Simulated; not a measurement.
(CaS)1(AgCl)2 [001] superlattice, started as rocksalt type, space group I4/mmm: Raman spectrum.

Computed with an electronic-structure code: DFT LDA, scalar-relativistic, plane waves, PAW. Run with cutoff 420 eV, 8×8×8 k-mesh, fixed occupations. The program's warnings: symmetry narrowed by fft grid. The starting cell was built on a prototype and not taken from a measurement, so the phase need not exist.

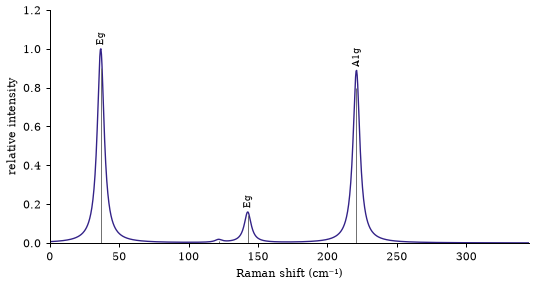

The Raman spectrum, broadened with Lorentzians of width 6 cm⁻¹; bars mark the lines.

Question: What are the main numbers here, and why do they look so?

The Raman spectrum is led by the line at 37 cm⁻¹ (Eg), followed by 221 (A1g) and 143 (Eg). 6 atoms give 15 optical modes at Γ; symmetry groups them and decides which can show, and 4 distinct lines are stronger than 1 % of the strongest. The crystal has an inversion centre, so only even (g) modes are Raman active.

Activity x (w_L - w)^4 (n + 1)/w, 532 nm, 300 K; the tensors are static ones, while 532 nm light lies above the computed direct gap, where resonance would change the heights; modes without the macroscopic field alone. Lines of the Raman spectrum (strongest = 100):

```
position (cm⁻¹)  label  relative intensity
             27     Eu                 0.0
             37     Eg                 100
            103     Eu                 0.0
            122    A1g                 1.4
            130    A2u                 0.0
            143     Eg                  16
            198    A2u                 0.0
            221    A1g                  89
            251     Eu                 0.0
            309    A2u                 0.0
```

Cost of the run (DFPT phonons and Raman tensors, LDA, CaAg2SCl2, 6 atoms, k-mesh 8×8×8, cutoff 420 eV): 15 min of wall time on 4 threads of Intel Xeon Platinum 8375C at 2.90GHz (Ice Lake), shared host.

[Logs are printed without paths, hosts, clocks, repeated set-up lines and the standing remarks that a program may print on its own settings, such as how far it seeks lower states.]

[Hosts, paths, dates, database ids (printed as entryN), source tags and the programs' standing remarks are cut or masked in the printed files.]
